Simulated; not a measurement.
**FH4NOSi: density, localisation and related maps**

```xyz
8

F     2.2636    1.2273   -1.0094
N     0.7055    1.8799    1.0005
O     2.2409   -0.4039    1.1594
Si    1.3531    0.5452    0.1476
H     0.5119    2.7475    0.5137
H     0.0944    1.7540    1.7983
H     0.4285   -0.3893   -0.5305
H     2.8203    0.0722    1.7633
```

Geometry: PBE0-D3(BJ)/def2-SVP.

Theory: isolated molecule in a Gaussian basis; Kohn-Sham density functional theory, functional PBE0.

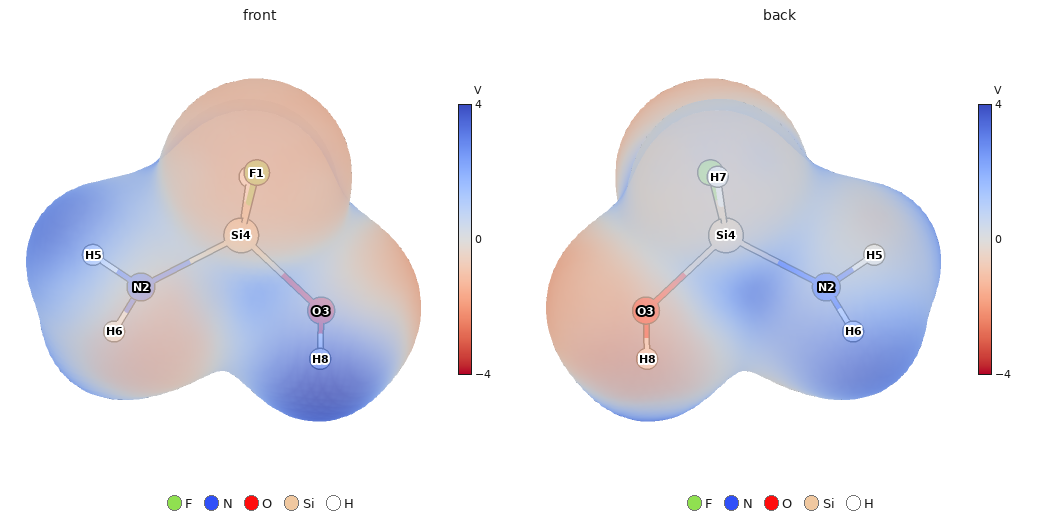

Figure 1. The electrostatic potential painted on the density surface at 0.004 e/bohr³, seen from the front and from behind; the colour scale runs from red (negative) to blue (positive).

Describe the electrostatic potential map.

The most negative region (about −1.3 V) lies over O3, the most positive (about +3.6 V) over H8. O3 is a likely acceptor of a hydrogen bond.

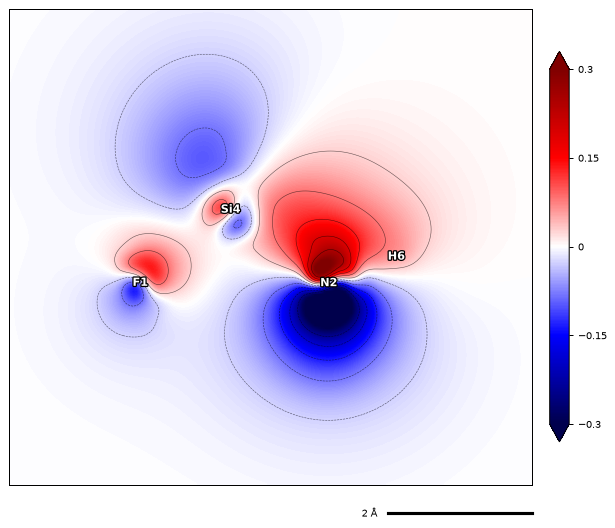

Figure 2. The HOMO on the plane of atoms F1, Si4 and N2 (values in Å⁻³ᐟ²; the overall sign is arbitrary).

What is the character of this orbital?

Its weight (Hirshfeld) is mainly on N2 (about 65 %); largely a lone pair of N2. Its energy is −8.06 eV.

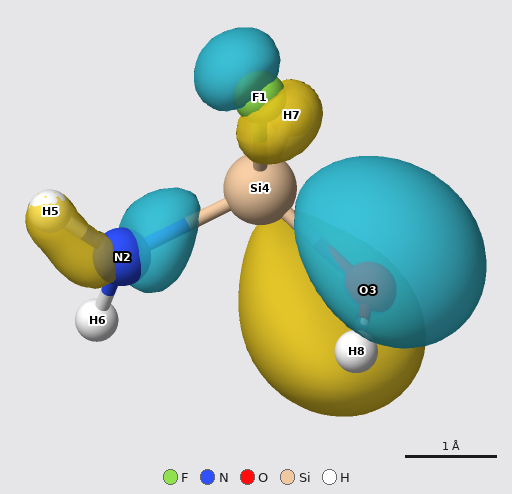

Figure 3. The HOMO−1 at ±0.1 Å⁻³ᐟ² (yellow and cyan are the two phases), seen across its widest extent.

Where does this orbital lie, and at what energy?

Its weight (Hirshfeld) is mainly on O3 (about 75 %); largely a lone pair of O3. Its energy is −9.81 eV.

Timing: the run behind this (8 atoms in its input) took 4.5 s of wall time on 2 threads of Arm Neoverse V1. Launch command: `dft run input.yaml --threads 2 --pin off --max-ram 4350MiB --events-out events.jsonl --progress --plain --runs-dir runs`. The host was shared, so the time is rough. The program was a development build.
